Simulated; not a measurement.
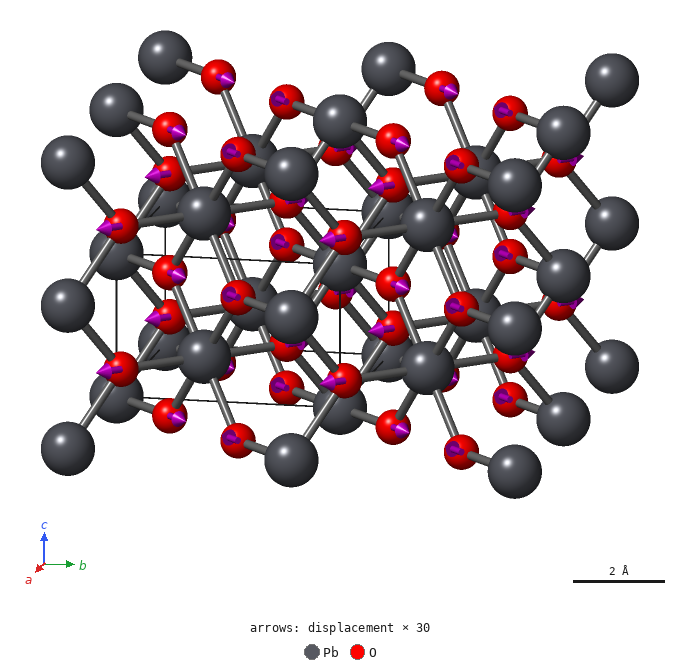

This is a relaxation of solid PbO$_{2}$ (a generated structure, set up in P4_2/mnm) (coarse preliminary run). The starting structure is drawn; purple arrows show the displacements (the part carried along by the change of the cell is left out), magnified 30 times.

The picture is a ball-and-stick view of the cell of the calculation, repeated 2 × 2 × 2 with one cell outlined, seen slightly off an axis.

All numbers below come from an electronic-structure code, DFT PBE, scalar-relativistic, plane waves, PAW. Set-up: plane-wave cutoff 420 eV; k-point mesh 4 × 4 × 6; occupations gaussian; smearing width 0.1 eV; no spin polarisation; cell and atoms relaxed; force threshold 0.05 eV/Å; at most 80 steps.

Atoms of which element are displaced furthest, and by how much?

Answer. Oxygen: up to 0.022 Å, against 0.000 Å for lead.

What happened in the run?

Answer. The largest moves relative to the cell, 0.022 Å, are those of O atoms. Pb stays in place. The drawn cell changes as follows: a = b 5.057 → 5.083 Å (+0.5 %), c 3.257 → 3.439 Å (+5.6 %); the volume changes by +6.7 %. Near-neighbour distances that change, for instance: O–Pb 2.144 → 2.205 Å, O–Pb 2.181 → 2.214 Å. Among the angles between lasting bonds that change: Pb–O–Pb 98.8° → 102.5°, O–Pb–O 98.8° → 102.5°, O–Pb–O 81.2° → 77.5°. The space group stays P4_2/mnm (No. 136). After 4 accepted moves (6 points after the start) the energy has fallen by 43.0 meV per atom. Largest force component: 0.016 eV/Å at the start, 0.0011 eV/Å at the end. Pressure: 10.85 GPa at the start and −0.01 GPa at the end. The SCF was repeated twice at an unchanged geometry on a basis and grid sized afresh for the cell, which shifted the energy by 5.1 meV per atom at most. The run took 25 s on 2 threads of Arm Neoverse N1, on a shared host, peak memory 0.38 GiB.
